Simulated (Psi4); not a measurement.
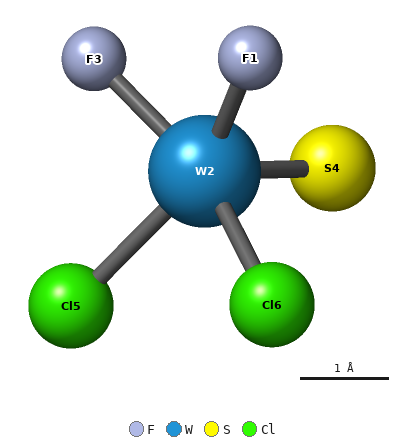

The input geometry (ball-and-stick view, seen at a tilt; atoms are numbered from 1 in the order of the input). Sticks mark near contacts. Bond lengths as drawn: Cl–W 2.27 Å, F–W 1.86 Å and S–W 2.09 Å.

## Run report: WSCl2F2, single-point calculation

WSCl2F2, SMILES [F][W]([F])(=[S])([Cl])[Cl], computed with wB97M-V/def2-TZVPP, RKS, core potentials def2 (Psi4 1.11).

The geometry was optimised with PBE0/def2-TZVP.

**Input file (cl2f2sw.dat)**
```
memory 3300 mb

molecule m {
  F
  W 1 R2
  F 2 R3 1 A3
  S 2 R4 3 A4 1 D4
  Cl 2 R5 3 A5 1 D5
  Cl 2 R6 3 A6 1 D6

  R2 = 1.856253
  R3 = 1.855886
  A3 = 83.28059
  R4 = 2.087964
  A4 = 105.91606
  D4 = -104.42629
  R5 = 2.274408
  A5 = 85.92851
  D5 = 151.7624
  R6 = 2.274414
  A6 = 149.2533
  D6 = 70.05958
  symmetry c1
}

set basis def2-TZVPP
set scf_type df
set dft_radial_points 99
set dft_spherical_points 590
set dft_vv10_postscf true

result, w = energy('wb97m-v', return_wfn=True)
```

Launched with:
```bash
psi4 -n 2 cl2f2sw.dat cl2f2sw.out
```

**What the program printed**
```
Psi4 1.11 release

   => Loading Basis Set <=

    Name: DEF2-TZVPP
    Role: ORBITAL
    Keyword: BASIS

    !!!  WARNING: ECP capability is in beta. Please check occupations closely.  !!!

         ---------------------------------------------------------
                                   SCF
                              RKS Reference
                        2 Threads,   3147 MiB Core
         ---------------------------------------------------------

  ==> Geometry <==

    Molecular point group: c1
    Full point group: C1

    Geometry (in Angstrom), charge = 0, multiplicity = 1:

       Center              X                  Y                   Z               Mass
    ------------   -----------------  -----------------  -----------------  -----------------
         F            0.041946776193    -0.114290592687    -1.984739424714    18.998403162730
         W            0.041946776193    -0.114290592687    -0.128486424714   183.950930920000
         F            0.041946776193    -1.957428638304    -0.345638421696    18.998403162730
         S            1.986555738089     0.395824323655     0.435315333648    31.972071174400
         CL          -1.031425842918    -0.508526893179     1.837570723586    34.968852682000
         CL          -1.051121565000     1.873395654990    -0.293604641983    34.968852682000

  Running in c1 symmetry.

  Rotational constants: A =      0.04373  B =      0.04361  C =      0.03573 [cm^-1]
  Rotational constants: A =   1310.93957  B =   1307.30559  C =   1071.27900 [MHz]
  Nuclear repulsion =  534.209110572657892

  Charge       = 0
  Multiplicity = 1
  Electrons    = 82
  Nalpha       = 41
  Nbeta        = 41

  ==> Algorithm <==

  SCF Algorithm Type is DF.
  DIIS enabled.
  MOM disabled.
  Fractional occupation disabled.
  Guess Type is SAD.
  Energy threshold   = 1.00e-06
  Density threshold  = 1.00e-06
  Integral threshold = 1.00e-12

  ==> Primary Basis <==

  Basis Set: DEF2-TZVPP
    Blend: DEF2-TZVPP
    Number of shells: 80
    Number of basis functions: 244
    Number of Cartesian functions: 287
    Spherical Harmonics?: true
    Max angular momentum: 4

  Core potential: DEF2-TZVPP
    Number of shells: 4
    Number of ECP primitives: 10
    Number of ECP core electrons: 60
    Max angular momentum: 3

  ==> DFT Potential <==

   => LibXC <=

    Version 7.1.2

   => Composite Functional: WB97M-V <=

    wB97M-V Hyb-GGA Exchange-Correlation Functional

    Deriv               =              1
    GGA                 =           TRUE
    Meta                =           TRUE

    Exchange Hybrid     =           TRUE
    MP2 Hybrid          =          FALSE

   => Exchange-Correlation Functionals <=

    1.0000   wB97M-V exchange-correlation functional

   => Exact (HF) Exchange <=

    0.8500            HF,LR [omega = 0.3000]
    0.1500               HF

   => LibXC Density Thresholds  <==

    XC_HYB_MGGA_XC_WB97M_V:  1.00E-13

   => VV10 Non-Local Parameters <=

    VV10 B              =     6.0000E+00
    VV10 C              =     1.0000E-02

   => Molecular Quadrature <=

    Radial Scheme          =       TREUTLER
    Pruning Scheme         =           NONE
    Nuclear Scheme         =       TREUTLER

    Blocking Scheme        =         OCTREE
    BS radius alpha        =              1
    Pruning alpha          =              1
    Radial Points          =             99
    Spherical Points       =            590
    Total Points           =         333284
    Total Blocks           =           2544
    Max Points             =            256
    Max Functions          =            207
    Weights Tolerance      =       1.00E-15

   => Loading Basis Set <=

    Name: (DEF2-TZVPP AUX)
    Role: JKFIT
    Keyword: DF_BASIS_SCF

  ==> Integral Setup <==

  DFHelper Memory: AOs need 0.937 GiB; user supplied 0.937 GiB.
  SCF_SUBTYPE=INCORE selected. In-core MEM_DF algorithm will be used.
  Using in-core AOs.

  ==> MemDFJK: Density-Fitted J/K Matrices <==

    J tasked:                   Yes
    K tasked:                   Yes
    wK tasked:                  Yes
    Omega:                3.000E-01
    Memory [MiB]:               959
    Algorithm:                 Core
    Schwarz Cutoff:           1E-12
    Mask sparsity (%):      10.2190
    Fitting Condition:        1E-10

   => Auxiliary Basis Set <=

  Basis Set: (DEF2-TZVPP AUX)
    Blend: DEF2-UNIVERSAL-JKFIT
    Number of shells: 209
    Number of basis functions: 765
    Number of Cartesian functions: 992
    Spherical Harmonics?: true
    Max angular momentum: 6

  Cached 33.3% of DFT collocation blocks in 1.195 [GiB].

  Minimum eigenvalue in the overlap matrix is 1.3218879868E-03.
  Reciprocal condition number of the overlap matrix is 2.6560053983E-04.
    Using symmetric orthogonalization.

  ==> Pre-Iterations <==

  SCF Guess: Superposition of Atomic Densities via on-the-fly atomic UHF (no occupation information).

   -------------------------
    Irrep   Nso     Nmo
   -------------------------
     A        244     244
   -------------------------
    Total     244     244
   -------------------------

  VV10: post-SCF option active

  ==> Iterations <==

                           Total Energy        Delta E     RMS |[F,P]|

   @DF-RKS iter SAD: -1584.51013500411682   -1.58451e+03   0.00000e+00
   @DF-RKS iter   1: -1585.27298302086251   -7.62848e-01   4.96713e-03 ADIIS/DIIS
   @DF-RKS iter   2: -1582.46848696434108    2.80450e+00   1.24056e-02 ADIIS/DIIS
   @DF-RKS iter   3: -1585.85082548069772   -3.38234e+00   1.21875e-03 ADIIS/DIIS
   @DF-RKS iter   4: -1585.86248278916446   -1.16573e-02   7.37160e-04 ADIIS/DIIS
   @DF-RKS iter   5: -1585.87706301449566   -1.45802e-02   1.30901e-04 ADIIS/DIIS
   @DF-RKS iter   6: -1585.87774962013441   -6.86606e-04   4.21481e-05 DIIS
   @DF-RKS iter   7: -1585.87792465857046   -1.75038e-04   2.17008e-05 DIIS
   @DF-RKS iter   8: -1585.87796247857386   -3.78200e-05   6.79584e-06 DIIS
   @DF-RKS iter   9: -1585.87796613213573   -3.65356e-06   2.81822e-06 DIIS
   @DF-RKS iter  10: -1585.87796678771770   -6.55582e-07   1.04642e-06 DIIS
   @DF-RKS iter  11: -1585.87796697804720   -1.90330e-07   4.70808e-07 DIIS
  Energy and wave function converged.

  ==> Computing Non-Self-Consistent VV10 Energy Correction <==

  ==> Post-Iterations <==

   Electrons on quadrature grid:
      Ntotal   =   82.0000000713 ; deviation = 7.131e-08

    Orbital Energies [Eh]
    ---------------------

    Doubly Occupied:

       1A   -101.893755     2A   -101.893598     3A    -89.239692
       4A    -24.927385     5A    -24.926923     6A     -9.667769
       7A     -9.667620     8A     -8.170005     9A     -7.368784
      10A     -7.368622    11A     -7.365887    12A     -7.365730
      13A     -7.365708    14A     -7.365579    15A     -6.076123
      16A     -6.076036    17A     -6.075981    18A     -3.274994
      19A     -1.912952    20A     -1.911268    21A     -1.902905
      22A     -1.326541    23A     -1.321949    24A     -0.967309
      25A     -0.956624    26A     -0.852623    27A     -0.636096
      28A     -0.628466    29A     -0.619359    30A     -0.601745
      31A     -0.592035    32A     -0.547958    33A     -0.527188
      34A     -0.498268    35A     -0.498071    36A     -0.480386
      37A     -0.473880    38A     -0.473148    39A     -0.430574
      40A     -0.416306    41A     -0.410687

    Virtual:

      42A     -0.077470    43A     -0.056397    44A     -0.055175
      45A     -0.016757    46A      0.063006    47A      0.063950
      48A      0.145124    49A      0.168895    50A      0.169926
      51A      0.228017    52A      0.244733    53A      0.249486
      54A      0.252695    55A      0.306333    56A      0.307425
      57A      0.325074    58A      0.328278    59A      0.337158
      60A      0.366376    61A      0.373538    62A      0.381148
      63A      0.392773    64A      0.410033    65A      0.411455
      66A      0.432702    67A      0.447975    68A      0.448882
      69A      0.470414    70A      0.485121    71A      0.496990
      72A      0.502281    73A      0.524954    74A      0.542686
      75A      0.588909    76A      0.589576    77A      0.606176
      78A      0.650642    79A      0.677898    80A      0.694472
      81A      0.725279    82A      0.740154    83A      0.747659
      84A      0.764620    85A      0.777704    86A      0.809609
      87A      0.823984    88A      0.828656    89A      0.841770
      90A      0.853101    91A      0.902669    92A      0.929570
      93A      0.942465    94A      0.979881    95A      1.035498
      96A      1.051255    97A      1.074610    98A      1.098427
      99A      1.132420   100A      1.135672   101A      1.156828
     102A      1.169261   103A      1.333111   104A      1.337298
     105A      1.415426   106A      1.535599   107A      1.542044
     108A      1.545300   109A      1.550795   110A      1.562900
     111A      1.593202   112A      1.606870   113A      1.631465
     114A      1.673654   115A      1.678224   116A      1.741392
     117A      1.749652   118A      1.775783   119A      1.787858
     120A      1.808472   121A      1.824048   122A      1.834620
     123A      1.847783   124A      1.851925   125A      1.858982
     126A      1.877037   127A      1.878176   128A      1.909577
     129A      1.922133   130A      1.924397   131A      1.953690
     132A      1.968173   133A      1.983339   134A      2.021813
     135A      2.026260   136A      2.028424   137A      2.055523
     138A      2.098366   139A      2.134879   140A      2.143913
     141A      2.144545   142A      2.149156   143A      2.156920
     144A      2.158575   145A      2.168573   146A      2.178662
     147A      2.200759   148A      2.210998   149A      2.256063
     150A      2.267300   151A      2.269154   152A      2.289528
     153A      2.309247   154A      2.316174   155A      2.339635
     156A      2.350933   157A      2.369916   158A      2.441640
     159A      2.445317   160A      2.450312   161A      2.466997
     162A      2.547677   163A      2.551766   164A      2.607233
     165A      2.613428   166A      2.711704   167A      2.716417
     168A      2.818219   169A      2.839375   170A      2.854752
     171A      2.875967   172A      2.923805   173A      2.936685
     174A      2.975840   175A      3.017355   176A      3.028881
     177A      3.317238   178A      3.397076   179A      3.501992
     180A      3.537819   181A      3.566637   182A      3.599607
     183A      3.943234   184A      3.956187   185A      4.397858
     186A      4.648299   187A      6.770807   188A      6.789443
     189A      6.859177   190A      6.860200   191A      6.936001
     192A      6.961419   193A      6.966787   194A      6.969041
     195A      6.970163   196A      6.971782   197A      6.977730
     198A      6.990399   199A      7.015938   200A      7.033006
     201A      7.051585   202A      7.059311   203A      7.079339
     204A      7.100979   205A      7.118764   206A      8.146366
     207A      8.151896   208A      8.161805   209A      8.163359
     210A      8.249982   211A      8.259312   212A      8.263605
     213A      8.266241   214A      8.302135   215A      8.315758
     216A      8.387447   217A      8.428622   218A      8.429697
     219A      8.461477   220A      8.690498   221A      8.724628
     222A      8.740890   223A      8.832747   224A      8.936771
     225A      8.952178   226A      9.015172   227A      9.017547
     228A      9.288991   229A     10.898998   230A     10.905361
     231A     10.910650   232A     10.922109   233A     11.232561
     234A     11.314045   235A     19.129850   236A     25.202104
     237A     25.268720   238A     45.650193   239A     45.753065
     240A     46.211970   241A     57.381384   242A     57.529321
     243A     70.406724   244A    583.415945

    Final Occupation by Irrep:
              A
    DOCC [    41 ]
    NA   [    41 ]
    NB   [    41 ]

  @DF-RKS Final Energy: -1585.55321132718836

   => Energetics <=

    Nuclear Repulsion Energy =            534.2091105726578917
    One-Electron Energy =               -3277.5086904395293459
    Two-Electron Energy =                1241.1336088448722421
    DFT Exchange-Correlation Energy =     -83.7118863095600148
    Empirical Dispersion Energy =           0.0000000000000000
    VV10 Nonlocal Energy =                  0.3246460043710914
    Total Energy =                      -1585.5532113271883645

Computation Completed

Properties will be evaluated at   0.000000,   0.000000,   0.000000 [a0]

Properties computed using the SCF density matrix

 Multipole Moments:

 ------------------------------------------------------------------------------------
     Multipole            Electronic (a.u.)      Nuclear  (a.u.)        Total (a.u.)
 ------------------------------------------------------------------------------------

 L = 1.  Multiply by 2.5417464519 to convert [e a0] to [Debye]
 Dipole X            :          4.5945566           -4.3012383            0.2933183
 Dipole Y            :        -17.3197296           17.5563433            0.2366136
 Dipole Z            :        -19.4634183           19.7292286            0.2658103
 Magnitude           :                                                    0.4611689

 ------------------------------------------------------------------------------------

	total time  =         30 seconds =       0.50 minutes

    Psi4 run time: 0:00:30.19
```

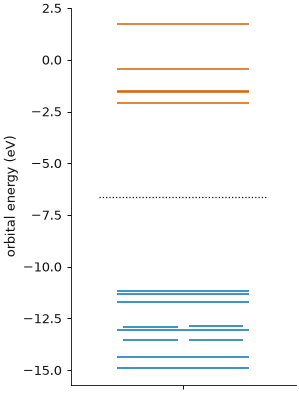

Orbital energies near the frontier; the dotted line parts filled from empty levels, and levels within 0.02 eV of each other stand side by side. Highest filled −11.18 eV, lowest empty −2.11 eV, 9.07 eV apart.

**Results in brief**

- outcome: converged
- total energy: −1585.553211 hartree
- basis functions: 244
- HOMO: −11.18 eV
- LUMO: −2.11 eV
- dipole moment: 1.17 D
- hardware: 2 threads of Intel Xeon (Granite Rapids), 64 GiB of memory available, shared host
- wall time: 32 s (CPU time 1.7 min)
- peak memory: 2.5 GiB
